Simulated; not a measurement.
# Predicting a coupling of free-standing square Cr monolayer, spacing 2.867 A from a short series in in-plane strain

How does one exchange coupling of free-standing square Cr monolayer, spacing 2.867 A follow strain? One row of the series is withheld as a test of the fit.

Method: PBE; plane-wave spin-polarised DFT, collinear, PAW, exchange couplings from one run's states; PAW set soft_1.

### 1. The starting structure

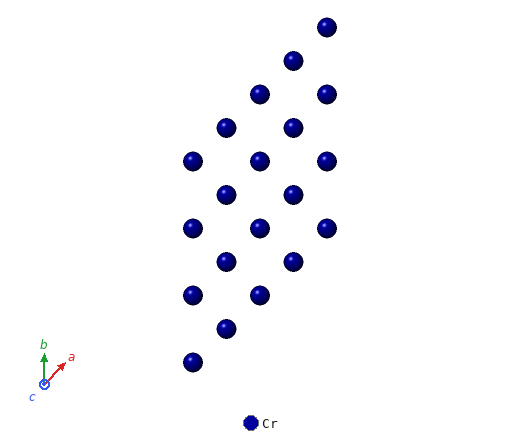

The cell as given, from above (chromium blue). 2×3×1 cells are drawn. Some periodic images of atoms are drawn too.

The cell holds 2 atoms: 2 Cr. Cell: a = 5.734 Å, b = 4.055 Å, c = 14.000 Å, α = 90.0°, β = 90.0°, γ = 45.0°. model lattice. Vacuum lies along c.

### 2. The reference run

File input.yaml:

```yaml
crystal:
  lattice:
    - [5.734, 0.0, 0.0]
    - [2.867, 2.867, 0.0]
    - [0.0, 0.0, 14.0]
  atoms:
    - { symbol: Cr, position: [0.0, 0.0, 0.5], spin: 3.9 }
    - { symbol: Cr, position: [0.5, 0.0, 0.5], spin: -3.9 }
magnetization:
  spin_polarized: true
kpoints:
  mp_grid: { grid: [6, 12, 1] }
  band_path:
    path: [[0.0, 0.0, 0.0], [0.5, 0.5, 0.0], [1.0, 0.5, 0.0], [0.0, 0.0, 0.0]]
    npoints: 11
hamiltonian:
  xc: pbe
  pseudopotentials: { kind: paw, paw: { folder: soft_1 } }
scf:
  occupations: { method: fermi_dirac, width: 0.05 }
  lower_state_search: "off"
output:
  write_bands: true
  eigenstates:
    nscf_kmesh: { grid: [8, 16, 1] }
    top_band: c28
    exchange_couplings: { magnetic: [{ species: Cr }] }
checkpoint:
  read: ground.run
```

Launch:

```sh
dft run input.yaml --threads 4 --pin off --max-ram 8192MiB --backend cpu --events-out ev --progress --plain --runs-dir out
```

Numbers of over 12 decimals in the logs are rounded to 6 here.

Log:

```text
[...]
k-point 0 ↑: bands = [... 10 lower, -2.7224, -2.3044, -2.1961, -2.1961, -0.7267, 1.1033, 1.1068, 1.5653, ... 4 higher]
  k-point 1 ↑: bands = [... 10 lower, -2.6964, -2.2868, -2.2165, -2.2148, -0.6214, 1.0123, 1.1265, 1.5438, ... 4 higher]
  k-point 2 ↑: bands = [... 10 lower, -2.6378, -2.2729, -2.2666, -2.2424, -0.3249, 0.7073, 0.7503, 1.1881, ... 4 higher]
  k-point 15 ↓: bands = [... 10 lower, -2.4826, -2.4788, -2.1669, -2.1081, -1.6661, -0.0554, 0.3964, 1.1466, ... 4 higher]
[key lines of the parts left out:]
SCF converged after 2 iterations
Magnetization: 0.0000 μB (14.0000 up, 14.0000 down)
Free energy (F): -6750.697156 eV
Fermi energy:    -1.755350 eV
```

Wall time 47 s (4 threads of Arm Neoverse V1, shared host); peak memory 1.4 GiB; 2.9 min of CPU time.

The state is antiferromagnetic, the couplings are taken by the formula for constrained moments, and E = −Σ J_ij e_i·e_j over ordered pairs of unit vectors. The series follows the Cr–Cr pairs at 2.87 Å that are the strongest in this run. The other runs scale the plane of the sheet and the atoms with it by 1 + ε, without relaxing, and converge the same order anew.

### 3. The series

| strain ε (%) | J (meV) | mean-field temperature (K) | largest moment (μB) | cheapest rotation on the mesh | gap |
| --- | --- | --- | --- | --- | --- |
| -4 | -55.32 | 1418 | 3.73 | not negative | open |
| -2 | -50.22 | 1256 | 3.82 | not negative | open |
| -1 | -47.77 | 1179 | 3.87 | not negative | open |
| 0 | -45.51 | 1112 | 3.92 | not negative | open |
| +1 | ? | ? | ? | ? | ? |
| +2 | -41.24 | 981 | 4.00 | not negative | open |
| +4 | -37.47 | 867 | 4.08 | not negative | open |

The cheapest rotation is the lowest energy of a small turn of the moments; a negative one marks a state that is not the lowest by its couplings. Wanted: J at strain ε = +1 %.

### 4. The fit

J is a net of several terms, and no law is assured; as a first guess try a power of the distance, |J| ∝ d^(−n), a straight line of ln|J| against ln(1 + ε): ln|J| = a + b ln(1 + ε), with n = −b.

| x = ln(1 + ε) | y = ln\|J\| | x − x̄ | y − ȳ | fit |
| --- | --- | --- | --- | --- |
| -0.04082 | 4.013 | -0.0388 | 0.187 | 4.016 |
| -0.02020 | 3.916 | -0.0182 | 0.0903 | 3.915 |
| -0.01005 | 3.866 | -0.00804 | 0.0403 | 3.865 |
| 0 | 3.818 | 0.00201 | -0.00821 | 3.816 |
| 0.01980 | 3.719 | 0.0218 | -0.107 | 3.720 |
| 0.03922 | 3.624 | 0.0412 | -0.203 | 3.625 |

With x̄ = -0.002009 and ȳ = 3.826, least squares gives b = Σ(x − x̄)(y − ȳ)/Σ(x − x̄)² = -4.881 and a = ȳ − b x̄ = 3.816. At x = 0.009950 the line gives y = 3.768, so J = -43.3 meV.

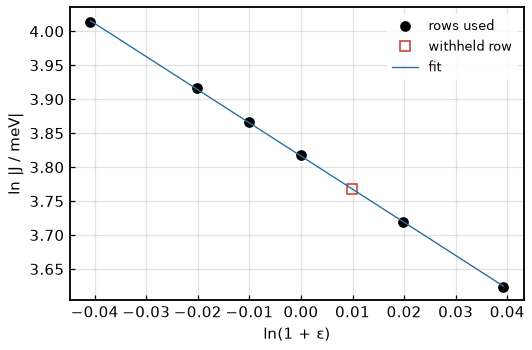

The straight-line fit, with the withheld run beside it.

### 5. Summary of results

```yaml
j_predicted_by_the_fit: -43.3 meV
j_of_the_withheld_run: -43.3 meV
mean_field_temperature_of_the_withheld_run: 1043 K
largest_moment_of_the_withheld_run: 3.96 μB
its_cheapest_rotation_and_gap: not negative, open
```

In words: The fit predicts -43.3 meV, and the withheld run gave -43.3 meV: a miss of under 1 %. The line holds the rows used within 1 % of J. The mean exponent is n = 4.9; between neighbouring rows it runs from 4.7 to 5.0. In 7 of the 7 runs the program gave no Tyablikov temperature (low dimensional).

To bear in mind: Computed site moments are counted inside spheres whose size follows the cell. Atoms were strained with the cell and not relaxed. Temperatures are mean-field values for classical spins, which lie above the model's own transition. Against total energies, these couplings put the other orders at 100 meV («antiferro q=(0,1/2,0) +−», self-consistent 111) and 364 meV («ferro +», self-consistent 443) a magnetic atom above «antiferro q=(1/2,1/2,0) +−» (free energies at a smearing of 0.05 eV; pairs out to 5.7 Å, the last 1 Å of which moves the sums by up to 1.0e-4 meV; q in fractions of the reciprocal vectors of the smallest cell). The program's own search for lower states was off in the run that this rests on.

[Logs and program files are shortened in this print: banners, set-up blocks, solver, clock and traceback lines can be left out without a mark of their own.]

[Logs are printed without paths, hosts, clocks, repeated set-up lines and the standing remarks that a program may print on its own settings, such as how far it seeks lower states.]

[Hosts, paths, dates, database ids (printed as entryN), source tags and the programs' standing remarks are cut or masked in the printed files.]

[Where a cell is said to come from a database of computed structures, the database is the Materials Project.]
